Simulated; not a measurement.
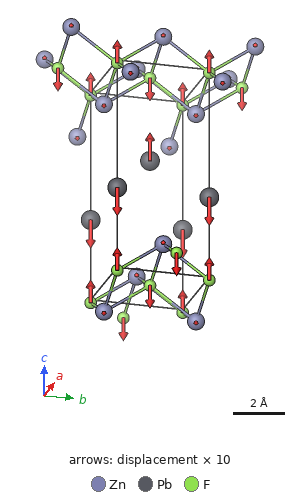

A relaxation of crystalline ZnPbF (a generated structure, set up in Pmmn) (coarse preliminary run). The starting structure is drawn; red arrows show the displacements (the part carried along by the change of the cell is left out), magnified 10 times.

A ball-and-stick model of the cell of the calculation, seen from a free direction.

These are results of DFT PBE, scalar-relativistic, plane waves, PAW, not measurements. Settings: plane-wave cutoff 420 eV; k-point mesh 6 × 4 × 2; occupations gaussian; smearing width 0.1 eV; no spin polarisation; cell and atoms relaxed; force threshold 0.04 eV/Å; at most 70 steps.

What did the optimiser do to the structure, and how much energy did it gain?

The largest moves relative to the cell, 0.12 Å, are those of Pb atoms. Largest moves by element: Pb 0.12 Å, F 0.10 Å, Zn 0.02 Å. The drawn cell changes as follows: a 3.723 → 3.469 Å (−6.8 %), b 3.808 → 4.055 Å (+6.5 %), c 8.823 → 8.899 Å (+0.9 %); the volume changes by +0.1 %. Near-neighbour distances that change, for instance: F–Zn 2.318 → 2.383 Å, F–Zn 2.145 → 2.105 Å. Among the angles between lasting bonds that change: F–Zn–F 120.4° → 111.0°, Zn–F–Zn 120.4° → 111.0°. The space group stays Pmmn (No. 59). The energy falls by 31.0 meV per atom in 4 accepted moves (5 points after the start). Largest force component: 0.28 eV/Å at the start, 0.03 eV/Å at the end. Pressure: 0.73 GPa at the start and 0.09 GPa at the end. At 1 point the geometry stayed and the basis and grid were re-selected for the new cell (energy shift of 2.0 meV per atom at most each time). The run took 97 s on 1 thread of Arm Neoverse N1, on a shared host, peak memory 0.44 GiB.

Limits of the set-up: the k-point mesh may be coarse for a cell with partly filled bands; without a dispersion correction the spacing of layers or molecules that only dispersion holds together is unreliable.
